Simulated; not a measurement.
# Molecular dynamics, with input and output: AlNH4OF (part 1 of 4)

System: AlNH4OF, multiplicity 2.
Method: UKS r2SCANh-D4/def2-SVP.

It belongs to a series of runs on one base structure; here: dynamics from the highest image of the converged band. Figures and captions count atoms from 1; the log counts them from 0 in places.

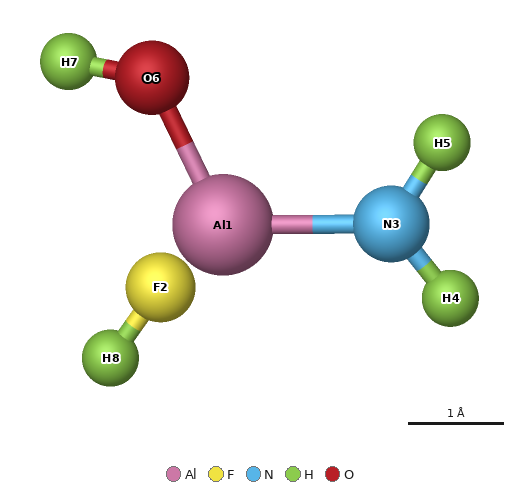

*The structure as given in the input (ball-and-stick view, seen at a tilt; atoms are numbered from 1 in the order of the input). Sticks mark near contacts.*

**Input**
```yaml
crystal:
  periodic: [false, false, false]
  atoms:
    - { symbol: Al, position_ang: [0.10375, -0.669332, 0.076083] }
    - { symbol: F, position_ang: [-0.038992, 0.790684, 1.698841] }
    - { symbol: "N", position_ang: [1.637451, -0.204398, -0.698566] }
    - { symbol: H, position_ang: [2.56022, -0.529629, -0.442825] }
    - { symbol: H, position_ang: [1.67534, 0.288074, -1.584886] }
    - { symbol: O, position_ang: [-1.316106, -0.19076, -0.766569] }
    - { symbol: H, position_ang: [-2.177048, -0.581638, -0.61788] }
    - { symbol: H, position_ang: [-0.131216, 0.250299, 2.454304] }
magnetization:
  spin_polarized: true
  initial_magnetization: 1
basis:
  gaussian: { orbitals: def2-SVP }
hamiltonian:
  xc: r2scanh
  dispersion: d4
md:
  timestep: 0.5
  n_steps: 200
  ensemble: nve
  temperature: 300.0
  initial_velocities: maxwell_boltzmann
  seed: 3285
```

Machine: 4 threads of Intel Xeon (Granite Rapids), 64 GiB of memory available, shared host.

Run as:
```bash
dft run input.yaml --threads 4 --pin off --max-ram 5120MiB --backend cpu --events-out ev --progress --plain --runs-dir out
```

**The program's output**
```
Engine: dft, x86_64-unknown-linux-gnu
Functional definition: r2SCANh
  parameter a = 0.1
  parameter k0 = 0.174
  parameter k1 = 0.065
  parameter a1 = 4.9479
  exchange = (1 - a)*r2scan_x(k0 = k0, k1 = k1, a1 = a1) + a*exact_x
  correlation = r2scan_c
821 factors; integrals over basis functions are off by at most 2.9e-4 eV
mean field evaluation 1: about -12893.6567 eV, gradient 5.7e1 eV
mean field evaluation 2: about -12843.4984 eV, gradient 1.1e2 eV
mean field evaluation 4: about -12905.8070 eV, gradient 8.6e0 eV
mean field evaluation 8: about -12906.0441 eV, gradient 2.5e-1 eV
mean field evaluation 16: about -12906.0444 eV, gradient 9.5e-5 eV
mean field -12906.04436743 eV, -474.2883824718 hartree, gradient 1.2e-5 eV, S^2 0.751770; 0 other end points of the search recorded, 0 dependent functions left out
the calculation of the forces begins
reference -12906.04438169 eV, -474.2883829961 hartree; 21, 20 occupied and 59, 60 virtual orbitals, 821 factors
md step     0: t =     0.00 fs  T =   300.0 K  F+E_penalty+E_count = -12906.07468917 eV  E_kin = 0.232668 eV  conserved = -12905.84202118 eV  (31 SCF iters)
these checks for a lower state are left out or cut short: starts, cluster_reference, orbital_swaps, neighbouring_geometries, increment
821 factors; integrals over basis functions are off by at most 3.0e-4 eV
mean field -12906.03887522 eV, -474.2881806371 hartree, gradient 5.6e-5 eV, S^2 0.751800; 0 other end points of the search recorded, 0 dependent functions left out
the calculation of the forces begins
reference -12906.03888948 eV, -474.2881811612 hartree; 21, 20 occupied and 59, 60 virtual orbitals, 821 factors
md step     1: t =     0.50 fs  T =   293.1 K  F+E_penalty+E_count = -12906.06917574 eV  E_kin = 0.227313 eV  conserved = -12905.84186307 eV  (29 SCF iters)
[... from here on the SCF iterations and repeated set-up lines of each step are left out, up to the last step ...]
md step     2: t =     1.00 fs  T =   275.3 K  F+E_penalty+E_count = -12906.05504117 eV  E_kin = 0.213543 eV  conserved = -12905.84149797 eV  (29 SCF iters)
md step     3: t =     1.50 fs  T =   253.8 K  F+E_penalty+E_count = -12906.03795957 eV  E_kin = 0.196857 eV  conserved = -12905.84110270 eV  (29 SCF iters)
md step     4: t =     2.00 fs  T =   236.4 K  F+E_penalty+E_count = -12906.02414579 eV  E_kin = 0.183312 eV  conserved = -12905.84083416 eV  (29 SCF iters)
md step     5: t =     2.50 fs  T =   228.3 K  F+E_penalty+E_count = -12906.01785310 eV  E_kin = 0.177068 eV  conserved = -12905.84078494 eV  (29 SCF iters)
md step     6: t =     3.00 fs  T =   230.7 K  F+E_penalty+E_count = -12906.01987022 eV  E_kin = 0.178902 eV  conserved = -12905.84096798 eV  (29 SCF iters)
md step     7: t =     3.50 fs  T =   239.8 K  F+E_penalty+E_count = -12906.02730939 eV  E_kin = 0.185994 eV  conserved = -12905.84131574 eV  (29 SCF iters)
md step     8: t =     4.00 fs  T =   248.9 K  F+E_penalty+E_count = -12906.03470657 eV  E_kin = 0.193015 eV  conserved = -12905.84169108 eV  (29 SCF iters)
md step     9: t =     4.50 fs  T =   250.5 K  F+E_penalty+E_count = -12906.03622142 eV  E_kin = 0.194300 eV  conserved = -12905.84192182 eV  (29 SCF iters)
md step    10: t =     5.00 fs  T =   240.4 K  F+E_penalty+E_count = -12906.02833283 eV  E_kin = 0.186461 eV  conserved = -12905.84187134 eV  (29 SCF iters)
md step    11: t =     5.50 fs  T =   219.7 K  F+E_penalty+E_count = -12906.01189611 eV  E_kin = 0.170366 eV  conserved = -12905.84153018 eV  (32 SCF iters)
md step    12: t =     6.00 fs  T =   194.9 K  F+E_penalty+E_count = -12905.99219424 eV  E_kin = 0.151131 eV  conserved = -12905.84106299 eV  (32 SCF iters)
md step    13: t =     6.50 fs  T =   174.9 K  F+E_penalty+E_count = -12905.97636809 eV  E_kin = 0.135632 eV  conserved = -12905.84073583 eV  (33 SCF iters)
md step    14: t =     7.00 fs  T =   165.9 K  F+E_penalty+E_count = -12905.96939750 eV  E_kin = 0.128659 eV  conserved = -12905.84073878 eV  (32 SCF iters)
md step    15: t =     7.50 fs  T =   167.9 K  F+E_penalty+E_count = -12905.97125495 eV  E_kin = 0.130205 eV  conserved = -12905.84104965 eV  (33 SCF iters)
md step    16: t =     8.00 fs  T =   175.0 K  F+E_penalty+E_count = -12905.97721557 eV  E_kin = 0.135751 eV  conserved = -12905.84146441 eV  (32 SCF iters)
md step    17: t =     8.50 fs  T =   179.4 K  F+E_penalty+E_count = -12905.98090320 eV  E_kin = 0.139152 eV  conserved = -12905.84175166 eV  (33 SCF iters)
md step    18: t =     9.00 fs  T =   175.4 K  F+E_penalty+E_count = -12905.97782238 eV  E_kin = 0.136035 eV  conserved = -12905.84178765 eV  (32 SCF iters)
md step    19: t =     9.50 fs  T =   162.1 K  F+E_penalty+E_count = -12905.96732575 eV  E_kin = 0.125735 eV  conserved = -12905.84159033 eV  (33 SCF iters)
md step    20: t =    10.00 fs  T =   143.3 K  F+E_penalty+E_count = -12905.95241365 eV  E_kin = 0.111140 eV  conserved = -12905.84127398 eV  (33 SCF iters)
md step    21: t =    10.50 fs  T =   125.1 K  F+E_penalty+E_count = -12905.93799662 eV  E_kin = 0.097016 eV  conserved = -12905.84098023 eV  (32 SCF iters)
md step    22: t =    11.00 fs  T =   113.3 K  F+E_penalty+E_count = -12905.92867520 eV  E_kin = 0.087852 eV  conserved = -12905.84082280 eV  (31 SCF iters)
md step    23: t =    11.50 fs  T =   111.0 K  F+E_penalty+E_count = -12905.92692504 eV  E_kin = 0.086068 eV  conserved = -12905.84085656 eV  (32 SCF iters)
md step    24: t =    12.00 fs  T =   117.5 K  F+E_penalty+E_count = -12905.93222031 eV  E_kin = 0.091156 eV  conserved = -12905.84106416 eV  (33 SCF iters)
md step    25: t =    12.50 fs  T =   128.9 K  F+E_penalty+E_count = -12905.94131884 eV  E_kin = 0.099960 eV  conserved = -12905.84135871 eV  (32 SCF iters)
md step    26: t =    13.00 fs  T =   139.3 K  F+E_penalty+E_count = -12905.94965170 eV  E_kin = 0.108044 eV  conserved = -12905.84160739 eV  (32 SCF iters)
md step    27: t =    13.50 fs  T =   144.0 K  F+E_penalty+E_count = -12905.95340386 eV  E_kin = 0.111719 eV  conserved = -12905.84168515 eV  (32 SCF iters)
md step    28: t =    14.00 fs  T =   141.7 K  F+E_penalty+E_count = -12905.95142282 eV  E_kin = 0.109876 eV  conserved = -12905.84154726 eV  (33 SCF iters)
md step    29: t =    14.50 fs  T =   134.8 K  F+E_penalty+E_count = -12905.94585479 eV  E_kin = 0.104581 eV  conserved = -12905.84127399 eV  (33 SCF iters)
md step    30: t =    15.00 fs  T =   128.8 K  F+E_penalty+E_count = -12905.94089307 eV  E_kin = 0.099863 eV  conserved = -12905.84102980 eV  (33 SCF iters)
md step    31: t =    15.50 fs  T =   128.1 K  F+E_penalty+E_count = -12905.94029640 eV  E_kin = 0.099348 eV  conserved = -12905.84094841 eV  (33 SCF iters)
md step    32: t =    16.00 fs  T =   134.5 K  F+E_penalty+E_count = -12905.94536297 eV  E_kin = 0.104316 eV  conserved = -12905.84104720 eV  (30 SCF iters)
md step    33: t =    16.50 fs  T =   146.2 K  F+E_penalty+E_count = -12905.95461831 eV  E_kin = 0.113373 eV  conserved = -12905.84124496 eV  (29 SCF iters)
md step    34: t =    17.00 fs  T =   159.3 K  F+E_penalty+E_count = -12905.96501439 eV  E_kin = 0.123578 eV  conserved = -12905.84143625 eV  (29 SCF iters)
md step    35: t =    17.50 fs  T =   170.2 K  F+E_penalty+E_count = -12905.97356484 eV  E_kin = 0.132020 eV  conserved = -12905.84154439 eV  (28 SCF iters)
md step    36: t =    18.00 fs  T =   176.7 K  F+E_penalty+E_count = -12905.97857471 eV  E_kin = 0.137037 eV  conserved = -12905.84153757 eV  (29 SCF iters)
md step    37: t =    18.50 fs  T =   178.9 K  F+E_penalty+E_count = -12905.98015391 eV  E_kin = 0.138723 eV  conserved = -12905.84143106 eV  (29 SCF iters)
md step    38: t =    19.00 fs  T =   178.8 K  F+E_penalty+E_count = -12905.97997014 eV  E_kin = 0.138690 eV  conserved = -12905.84128038 eV  (29 SCF iters)
md step    39: t =    19.50 fs  T =   179.5 K  F+E_penalty+E_count = -12905.98037158 eV  E_kin = 0.139212 eV  conserved = -12905.84115928 eV  (30 SCF iters)
md step    40: t =    20.00 fs  T =   183.2 K  F+E_penalty+E_count = -12905.98323511 eV  E_kin = 0.142108 eV  conserved = -12905.84112737 eV  (30 SCF iters)
md step    41: t =    20.50 fs  T =   190.6 K  F+E_penalty+E_count = -12905.98904691 eV  E_kin = 0.147846 eV  conserved = -12905.84120093 eV  (29 SCF iters)
md step    42: t =    21.00 fs  T =   200.3 K  F+E_penalty+E_count = -12905.99666565 eV  E_kin = 0.155325 eV  conserved = -12905.84134027 eV  (33 SCF iters)
md step    43: t =    21.50 fs  T =   209.5 K  F+E_penalty+E_count = -12906.00394893 eV  E_kin = 0.162484 eV  conserved = -12905.84146456 eV  (29 SCF iters)
md step    44: t =    22.00 fs  T =   216.0 K  F+E_penalty+E_count = -12906.00898993 eV  E_kin = 0.167492 eV  conserved = -12905.84149789 eV  (29 SCF iters)
md step    45: t =    22.50 fs  T =   219.0 K  F+E_penalty+E_count = -12906.01124581 eV  E_kin = 0.169817 eV  conserved = -12905.84142846 eV  (29 SCF iters)
md step    46: t =    23.00 fs  T =   219.7 K  F+E_penalty+E_count = -12906.01168634 eV  E_kin = 0.170355 eV  conserved = -12905.84133155 eV  (29 SCF iters)
md step    47: t =    23.50 fs  T =   219.7 K  F+E_penalty+E_count = -12906.01168203 eV  E_kin = 0.170373 eV  conserved = -12905.84130884 eV  (29 SCF iters)
md step    48: t =    24.00 fs  T =   219.4 K  F+E_penalty+E_count = -12906.01154281 eV  E_kin = 0.170158 eV  conserved = -12905.84138433 eV  (29 SCF iters)
md step    49: t =    24.50 fs  T =   217.5 K  F+E_penalty+E_count = -12906.01018288 eV  E_kin = 0.168708 eV  conserved = -12905.84147473 eV  (29 SCF iters)
md step    50: t =    25.00 fs  T =   212.5 K  F+E_penalty+E_count = -12906.00630883 eV  E_kin = 0.164828 eV  conserved = -12905.84148050 eV  (29 SCF iters)
md step    51: t =    25.50 fs  T =   204.3 K  F+E_penalty+E_count = -12905.99985296 eV  E_kin = 0.158464 eV  conserved = -12905.84138928 eV  (29 SCF iters)
md step    52: t =    26.00 fs  T =   194.6 K  F+E_penalty+E_count = -12905.99218828 eV  E_kin = 0.150915 eV  conserved = -12905.84127348 eV  (29 SCF iters)
md step    53: t =    26.50 fs  T =   185.5 K  F+E_penalty+E_count = -12905.98510564 eV  E_kin = 0.143898 eV  conserved = -12905.84120800 eV  (28 SCF iters)
md step    54: t =    27.00 fs  T =   178.6 K  F+E_penalty+E_count = -12905.97969372 eV  E_kin = 0.138482 eV  conserved = -12905.84121154 eV  (29 SCF iters)
md step    55: t =    27.50 fs  T =   173.7 K  F+E_penalty+E_count = -12905.97599479 eV  E_kin = 0.134738 eV  conserved = -12905.84125708 eV  (29 SCF iters)
md step    56: t =    28.00 fs  T =   170.2 K  F+E_penalty+E_count = -12905.97334665 eV  E_kin = 0.132033 eV  conserved = -12905.84131344 eV  (29 SCF iters)
md step    57: t =    28.50 fs  T =   166.9 K  F+E_penalty+E_count = -12905.97084360 eV  E_kin = 0.129477 eV  conserved = -12905.84136632 eV  (29 SCF iters)
md step    58: t =    29.00 fs  T =   162.7 K  F+E_penalty+E_count = -12905.96759893 eV  E_kin = 0.126192 eV  conserved = -12905.84140742 eV  (29 SCF iters)
md step    59: t =    29.50 fs  T =   156.7 K  F+E_penalty+E_count = -12905.96293579 eV  E_kin = 0.121521 eV  conserved = -12905.84141475 eV  (29 SCF iters)
md step    60: t =    30.00 fs  T =   148.8 K  F+E_penalty+E_count = -12905.95675816 eV  E_kin = 0.115404 eV  conserved = -12905.84135383 eV  (29 SCF iters)
md step    61: t =    30.50 fs  T =   140.3 K  F+E_penalty+E_count = -12905.95005051 eV  E_kin = 0.108838 eV  conserved = -12905.84121239 eV  (29 SCF iters)
md step    62: t =    31.00 fs  T =   134.0 K  F+E_penalty+E_count = -12905.94498721 eV  E_kin = 0.103941 eV  conserved = -12905.84104573 eV  (28 SCF iters)
md step    63: t =    31.50 fs  T =   132.9 K  F+E_penalty+E_count = -12905.94402613 eV  E_kin = 0.103050 eV  conserved = -12905.84097652 eV  (29 SCF iters)
md step    64: t =    32.00 fs  T =   137.9 K  F+E_penalty+E_count = -12905.94807867 eV  E_kin = 0.106972 eV  conserved = -12905.84110702 eV  (29 SCF iters)
md step    65: t =    32.50 fs  T =   146.6 K  F+E_penalty+E_count = -12905.95507370 eV  E_kin = 0.113671 eV  conserved = -12905.84140259 eV  (30 SCF iters)
md step    66: t =    33.00 fs  T =   153.3 K  F+E_penalty+E_count = -12905.96055290 eV  E_kin = 0.118872 eV  conserved = -12905.84168095 eV  (29 SCF iters)
md step    67: t =    33.50 fs  T =   153.0 K  F+E_penalty+E_count = -12905.96039107 eV  E_kin = 0.118643 eV  conserved = -12905.84174777 eV  (29 SCF iters)
md step    68: t =    34.00 fs  T =   144.6 K  F+E_penalty+E_count = -12905.95366482 eV  E_kin = 0.112112 eV  conserved = -12905.84155276 eV  (29 SCF iters)
md step    69: t =    34.50 fs  T =   131.8 K  F+E_penalty+E_count = -12905.94340950 eV  E_kin = 0.102190 eV  conserved = -12905.84121925 eV  (29 SCF iters)
md step    70: t =    35.00 fs  T =   121.0 K  F+E_penalty+E_count = -12905.93478854 eV  E_kin = 0.093846 eV  conserved = -12905.84094232 eV  (29 SCF iters)
md step    71: t =    35.50 fs  T =   117.7 K  F+E_penalty+E_count = -12905.93214424 eV  E_kin = 0.091287 eV  conserved = -12905.84085721 eV  (28 SCF iters)
md step    72: t =    36.00 fs  T =   123.7 K  F+E_penalty+E_count = -12905.93688852 eV  E_kin = 0.095912 eV  conserved = -12905.84097700 eV  (29 SCF iters)
md step    73: t =    36.50 fs  T =   136.7 K  F+E_penalty+E_count = -12905.94722171 eV  E_kin = 0.106003 eV  conserved = -12905.84121867 eV  (28 SCF iters)
md step    74: t =    37.00 fs  T =   152.0 K  F+E_penalty+E_count = -12905.95935725 eV  E_kin = 0.117888 eV  conserved = -12905.84146881 eV  (29 SCF iters)
md step    75: t =    37.50 fs  T =   164.6 K  F+E_penalty+E_count = -12905.96929313 eV  E_kin = 0.127661 eV  conserved = -12905.84163239 eV  (29 SCF iters)
md step    76: t =    38.00 fs  T =   171.1 K  F+E_penalty+E_count = -12905.97435782 eV  E_kin = 0.132709 eV  conserved = -12905.84164896 eV  (29 SCF iters)
md step    77: t =    38.50 fs  T =   171.1 K  F+E_penalty+E_count = -12905.97421294 eV  E_kin = 0.132716 eV  conserved = -12905.84149724 eV  (29 SCF iters)
md step    78: t =    39.00 fs  T =   167.6 K  F+E_penalty+E_count = -12905.97117609 eV  E_kin = 0.129962 eV  conserved = -12905.84121362 eV  (28 SCF iters)
md step    79: t =    39.50 fs  T =   165.9 K  F+E_penalty+E_count = -12905.96958605 eV  E_kin = 0.128673 eV  conserved = -12905.84091273 eV  (29 SCF iters)
md step    80: t =    40.00 fs  T =   171.8 K  F+E_penalty+E_count = -12905.97396897 eV  E_kin = 0.133205 eV  conserved = -12905.84076429 eV  (29 SCF iters)
md step    81: t =    40.50 fs  T =   187.7 K  F+E_penalty+E_count = -12905.98646852 eV  E_kin = 0.145578 eV  conserved = -12905.84089095 eV  (29 SCF iters)
md step    82: t =    41.00 fs  T =   211.2 K  F+E_penalty+E_count = -12906.00507250 eV  E_kin = 0.163817 eV  conserved = -12905.84125547 eV  (29 SCF iters)
md step    83: t =    41.50 fs  T =   235.4 K  F+E_penalty+E_count = -12906.02423605 eV  E_kin = 0.182577 eV  conserved = -12905.84165954 eV  (29 SCF iters)
md step    84: t =    42.00 fs  T =   252.7 K  F+E_penalty+E_count = -12906.03787138 eV  E_kin = 0.195995 eV  conserved = -12905.84187607 eV  (30 SCF iters)
md step    85: t =    42.50 fs  T =   259.1 K  F+E_penalty+E_count = -12906.04276023 eV  E_kin = 0.200962 eV  conserved = -12905.84179835 eV  (28 SCF iters)
md step    86: t =    43.00 fs  T =   256.2 K  F+E_penalty+E_count = -12906.04018754 eV  E_kin = 0.198699 eV  conserved = -12905.84148836 eV  (30 SCF iters)
md step    87: t =    43.50 fs  T =   250.0 K  F+E_penalty+E_count = -12906.03501704 eV  E_kin = 0.193897 eV  conserved = -12905.84112052 eV  (28 SCF iters)
md step    88: t =    44.00 fs  T =   247.7 K  F+E_penalty+E_count = -12906.03302251 eV  E_kin = 0.192144 eV  conserved = -12905.84087851 eV  (28 SCF iters)
md step    89: t =    44.50 fs  T =   254.2 K  F+E_penalty+E_count = -12906.03804099 eV  E_kin = 0.197174 eV  conserved = -12905.84086708 eV  (29 SCF iters)
md step    90: t =    45.00 fs  T =   269.8 K  F+E_penalty+E_count = -12906.05031824 eV  E_kin = 0.209242 eV  conserved = -12905.84107580 eV  (28 SCF iters)
md step    91: t =    45.50 fs  T =   290.4 K  F+E_penalty+E_count = -12906.06663212 eV  E_kin = 0.225232 eV  conserved = -12905.84140003 eV  (29 SCF iters)
md step    92: t =    46.00 fs  T =   309.7 K  F+E_penalty+E_count = -12906.08190062 eV  E_kin = 0.240206 eV  conserved = -12905.84169492 eV  (30 SCF iters)
md step    93: t =    46.50 fs  T =   321.9 K  F+E_penalty+E_count = -12906.09144981 eV  E_kin = 0.249618 eV  conserved = -12905.84183173 eV  (30 SCF iters)
md step    94: t =    47.00 fs  T =   324.0 K  F+E_penalty+E_count = -12906.09304517 eV  E_kin = 0.251303 eV  conserved = -12905.84174175 eV  (30 SCF iters)
md step    95: t =    47.50 fs  T =   317.9 K  F+E_penalty+E_count = -12906.08796499 eV  E_kin = 0.246517 eV  conserved = -12905.84144818 eV  (30 SCF iters)
md step    96: t =    48.00 fs  T =   308.9 K  F+E_penalty+E_count = -12906.08061232 eV  E_kin = 0.239534 eV  conserved = -12905.84107808 eV  (30 SCF iters)
md step    97: t =    48.50 fs  T =   303.9 K  F+E_penalty+E_count = -12906.07653898 eV  E_kin = 0.235717 eV  conserved = -12905.84082161 eV  (30 SCF iters)
md step    98: t =    49.00 fs  T =   307.8 K  F+E_penalty+E_count = -12906.07956984 eV  E_kin = 0.238744 eV  conserved = -12905.84082586 eV  (30 SCF iters)
md step    99: t =    49.50 fs  T =   320.5 K  F+E_penalty+E_count = -12906.08963102 eV  E_kin = 0.248543 eV  conserved = -12905.84108802 eV  (30 SCF iters)
md step   100: t =    50.00 fs  T =   337.0 K  F+E_penalty+E_count = -12906.10281100 eV  E_kin = 0.261358 eV  conserved = -12905.84145336 eV  (30 SCF iters)
md step   101: t =    50.50 fs  T =   350.6 K  F+E_penalty+E_count = -12906.11366520 eV  E_kin = 0.271939 eV  conserved = -12905.84172578 eV  (30 SCF iters)
md step   102: t =    51.00 fs  T =   356.4 K  F+E_penalty+E_count = -12906.11816522 eV  E_kin = 0.276379 eV  conserved = -12905.84178583 eV  (30 SCF iters)
md step   103: t =    51.50 fs  T =   353.2 K  F+E_penalty+E_count = -12906.11554301 eV  E_kin = 0.273913 eV  conserved = -12905.84163050 eV  (30 SCF iters)
md step   104: t =    52.00 fs  T =   344.3 K  F+E_penalty+E_count = -12906.10836224 eV  E_kin = 0.267016 eV  conserved = -12905.84134629 eV  (29 SCF iters)
md step   105: t =    52.50 fs  T =   335.4 K  F+E_penalty+E_count = -12906.10117462 eV  E_kin = 0.260115 eV  conserved = -12905.84106007 eV  (29 SCF iters)
```

Cost: the r2SCANh-D4/def2-SVP dynamics run behind this (8 atoms in its input) took 3 min of wall time on 4 threads of Intel Xeon 6975P-C (Granite Rapids). The machine was shared, so the time is rough. The program was a development build.
